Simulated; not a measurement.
# Y/MgCl₂/Pb, plane by plane

A film of MgCl₂ between Y and Pb, with empty space beyond the electrodes. The atoms were relaxed with PBE with D3(BJ) dispersion.

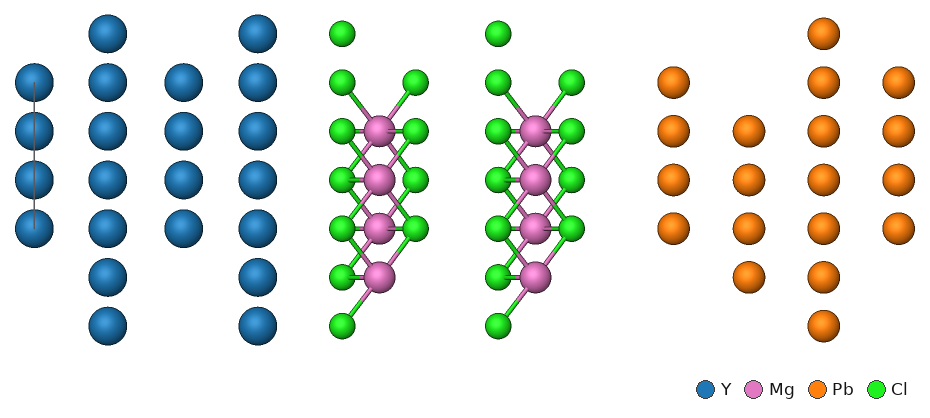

Left to right the picture shows four planes of Y, six planes that each hold Mg or Cl, and four planes of Pb. From its first to its last plane the MgCl₂ film measures 8.57 Å. Next to it the electrodes' nearest planes stand 3.16 Å away on the left and 3.81 Å on the right. To share one net in the plane, the materials are stretched (+) or compressed (−) along the interface: Y by −0.5 % and Pb by +2.3 %.

```
plane  atoms  distance to the next (Å)
    1    1 Y                      2.74
    2    1 Y                      2.84
    3    1 Y                      2.77
    4    1 Y                      3.16
    5   1 Cl                      1.39
    6   1 Mg                      1.35
    7   1 Cl                      3.09
    8   1 Cl                      1.39
    9   1 Mg                      1.35
   10   1 Cl                      3.81
   11   1 Pb                      2.82
   12   1 Pb                      2.79
   13   1 Pb                      2.80
   14   1 Pb
```

The run (relaxation of atoms, PBE+D3(BJ), Y2MgPb2Cl2, 14 atoms, k-mesh 8×8×1, cutoff 420 eV) took 60 s on 8 threads of Arm Neoverse V1, shared host.
